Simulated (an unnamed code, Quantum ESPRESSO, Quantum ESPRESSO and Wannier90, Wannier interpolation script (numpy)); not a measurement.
# free-standing triangular Rh monolayer, spacing 3.069 A: anomalous Hall and Nernst conductivities from Wannier functions

Wanted: a Wannier model of free-standing triangular Rh monolayer, spacing 3.069 A with spin–orbit coupling, checked against the run, and its Hall response.

Method: PBE, plane waves, spinors with spin–orbit coupling; Wannier interpolation, in Quantum ESPRESSO and Wannier90.

## Step 1: Set-up

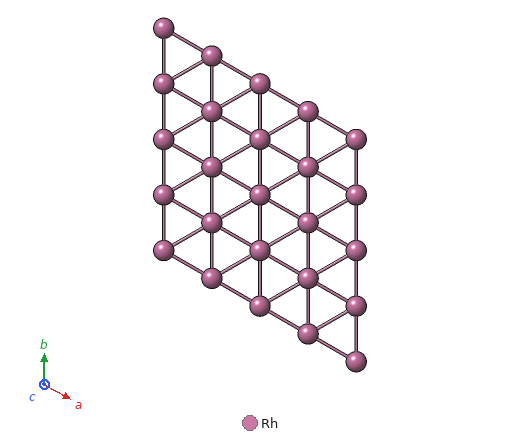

The starting structure, seen from above (rhodium pink). 4×4×1 cells are drawn. Some periodic images of atoms are drawn too.

The cell holds 1 atom: 1 Rh. Cell: a = 3.069 Å, b = 3.069 Å, c = 14.000 Å, α = 90.0°, β = 90.0°, γ = 120.0°. model lattice. Vacuum lies along c.

 

## Step 2: The state with spin–orbit coupling

Without spin–orbit coupling the anomalous Hall conductivity of a collinear magnet vanishes, so the run uses two-component states. It also sets the energy scale for the windows of the Wannier step. With the coupling on, the direction of the moments lowers the symmetry and decides which components may be finite.

Starting order: parallel moments, majority spin along (0.00, 0.00, 1.00).

scf.in reads:

```
&control
  calculation = 'scf', prefix = 'w', outdir = './tmp', pseudo_dir = './pseudo'
/
&system
  ibrav = 0, nat = 1, ntyp = 1
  ecutwfc = 75
  occupations = 'smearing', smearing = 'fd', degauss = 0.003675
  nbnd = 29
  noncolin = .true., lspinorb = .true.
  starting_magnetization(1) = 0.088, angle1(1) = 0.0000, angle2(1) = 0.0000
/
&electrons
  conv_thr = 1e-09, mixing_beta = 0.4, mixing_mode = 'plain', electron_maxstep = 100
/
CELL_PARAMETERS angstrom
 3.06900000 0.00000000 0.00000000
 -1.53450000 2.65783200 0.00000000
 0.00000000 0.00000000 14.00000000
ATOMIC_SPECIES
 Rh 1.0 Rh.upf
ATOMIC_POSITIONS crystal
 Rh 0.00000000 0.00000000 0.50000000
K_POINTS automatic
 8 8 1 0 0 0
```

On the command line:

```bash
$ OMP_NUM_THREADS=1 mpirun -n 2 pw.x -nk 2 -in scf.in > scf.out
```

Output:

```text
[excerpt: banner, timings and solver notes left out]
Program PWSCF v.7.5 starts
     bravais-lattice index     =            0
     lattice parameter (alat)  =       5.7996  a.u.
     unit-cell volume          =     770.6356 (a.u.)^3
     number of atoms/cell      =            1
     number of atomic types    =            1
     number of electrons       =        17.00
     number of Kohn-Sham states=           29
     kinetic-energy cutoff     =      75.0000  Ry
     charge density cutoff     =     300.0000  Ry
     scf convergence threshold =      1.0E-09
     mixing beta               =       0.4000
     number of iterations used =            8  plain     mixing
     Exchange-correlation= PBE
                           (   1   4   3   4   0   0   0)
     Noncollinear calculation with spin-orbit
     celldm(1)=   5.799569  celldm(2)=   0.000000  celldm(3)=   0.000000
     celldm(4)=   0.000000  celldm(5)=   0.000000  celldm(6)=   0.000000
     crystal axes: (cart. coord. in units of alat)
               a(1) = (   1.000000   0.000000   0.000000 )
               a(2) = (  -0.500000   0.866025   0.000000 )
               a(3) = (   0.000000   0.000000   4.561746 )
     reciprocal axes: (cart. coord. in units 2 pi/alat)
               b(1) = (  1.000000  0.577350 -0.000000 )
[... cut ...]
     estimated scf accuracy    <       0.00003005 Ry
     total magnetization       =     0.00    -0.00     1.52 Bohr mag/cell
     absolute magnetization    =     1.57 Bohr mag/cell
     iteration #100     ecut=    75.00 Ry     beta= 0.40
     total energy              =    -234.36123110 Ry
     estimated scf accuracy    <       0.00000494 Ry
     total magnetization       =     0.00     0.00     1.51 Bohr mag/cell
     absolute magnetization    =     1.56 Bohr mag/cell
     End of self-consistent calculation
     convergence NOT achieved after 100 iterations: stopping
     XML data file, charge density
     Called by init_run:
     Called by electrons:
     Called by c_bands:
     Called by *egterg:
     Called by h_psi:
                                        0.00s GPU  (    2195 calls)
     General routines
     Parallel routines
=------------------------------------------------------------------------------=
   JOB DONE.
=------------------------------------------------------------------------------=
=------------------------------------------------------------------------------=
   JOB DONE.
=------------------------------------------------------------------------------=
```

Elapsed: 7.4 min, on 2 MPI ranks of Arm Neoverse V1, shared host.

No converged result was reached; the numbers in the log don't describe the system.

## Step 3: What came out

```json
{
  "Hall conductivities": "none obtained"
}
```

**Reading.** The self-consistent run didn't converge, so no Wannier model was built.

[Logs and program files are shortened in this print: banners, set-up blocks, solver, clock and traceback lines can be left out without a mark of their own.]

[Logs are printed without paths, hosts, clocks, repeated set-up lines and the standing remarks that a program may print on its own settings, such as how far it seeks lower states.]

[Hosts, paths, dates, database ids (printed as entryN), source tags and the programs' standing remarks are cut or masked in the printed files.]

[Where a cell is said to come from a database of computed structures, the database is the Materials Project.]

[Lattice constants of own cells that a recipe calls measured were typed without a cited source.]
